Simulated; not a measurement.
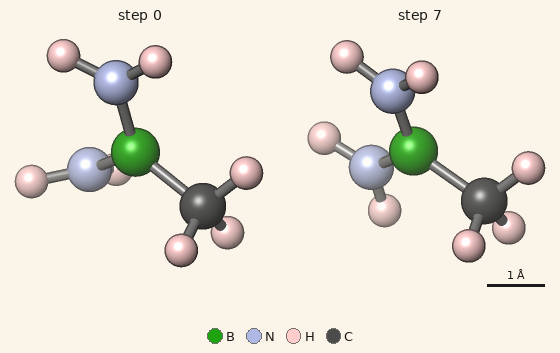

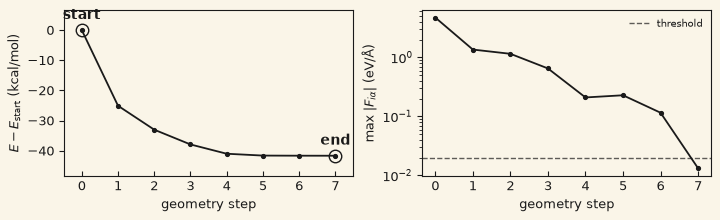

First and last geometry of a relaxation of CH₇BN₂, with the history of the run. The picture is a ball-and-stick view, seen from a free direction.

The run prepares the start of a later molecular dynamics calculation, from a guessed geometry.

All numbers below come from RKS PBE0-D4/STO-3G. Set-up: no spin polarisation; force threshold 0.02 eV/Å; at most 40 steps.

### Did the run converge, and what did it change?

It converged. After 7 geometry steps the energy has fallen by 41.7 kcal/mol. Largest force component: 4.7 eV/Å at the start, 0.013 eV/Å at the end. The largest move after the best rigid fit is that of an H atom, 0.87 Å. Largest moves by element: H 0.87 Å, N 0.17 Å, C 0.12 Å, B 0.04 Å. Near-neighbour distances that change, for instance: B–N 1.550 → 1.408 Å, H–N 1.060 → 1.031 Å, C–H 1.110 → 1.096 Å, B–C 1.600 → 1.588 Å. Among the angles between lasting bonds that change: H–N–H 120.0° → 112.6°, B–N–H 120.0° → 124.5°, B–N–H 120.0° → 124.5°. Among other motions, groups turn about B–N by about 60°. Cost: 16 s on 1 thread of Arm Neoverse V1, on a shared host, peak memory 0.12 GiB.

Limits of the set-up: STO-3G is a minimal basis, so the numbers are rough.
